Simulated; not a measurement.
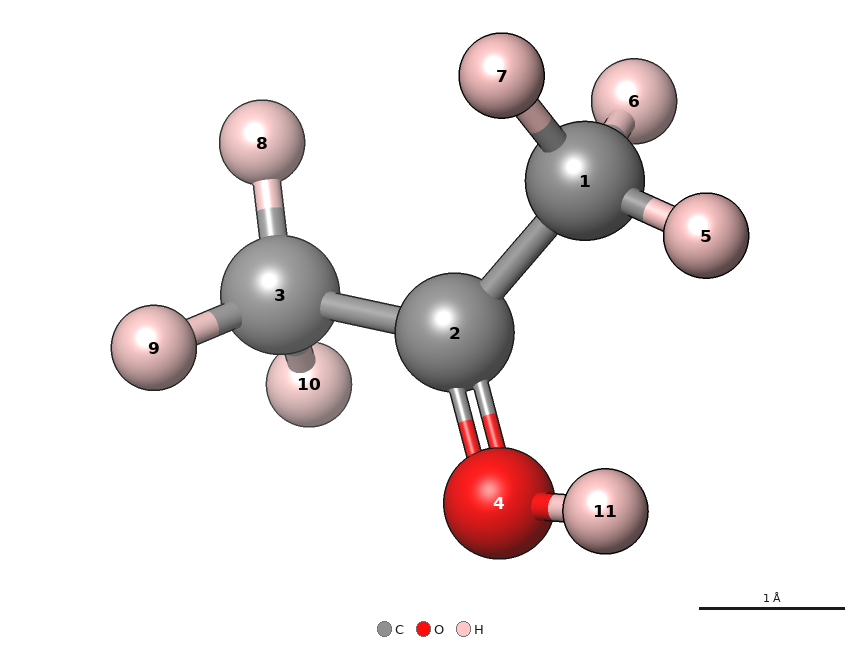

The picture comes from a calculation with the program.

Orthographic view. Depth is shown by fading: the farther an atom, the more it takes the colour of the background. The species has charge +1 and is a spin singlet. Geometry: moved along internal coordinates away from the minimum.

Write a Z-matrix (Å, degrees) in the order of the atom numbers, with these reference atoms: 2 to 1; 3 to 2, 1; 4 to 2, 1, 3; 5 to 1, 2, 4; 6 to 1, 5, 2; 7 to 1, 5, 6; 8 to 3, 2, 4; 9 to 3, 8, 2; 10 to 3, 8, 9; 11 to 4, 2, 1.

```
C  
C    1   1.456
C    2   1.469   1   123.1
O    2   1.272   1   116.2   3  -179.9
H    1   1.087   2   112.8   4     0.0
H    1   1.098   5   111.1   2  -121.8
H    1   1.098   5   111.1   6  -116.4
H    3   1.087   2   112.0   4  -179.6
H    3   1.097   8   109.4   2   121.4
H    3   1.097   8   114.2   9   125.1
H    4   0.975   2   114.4   1     9.2
```

Run time: the PBE-D4/def2-TZVPP run behind this (11 atoms in its input) needed 1.4 s (wall time) on 4 threads (processor not recorded). The program was a development build.
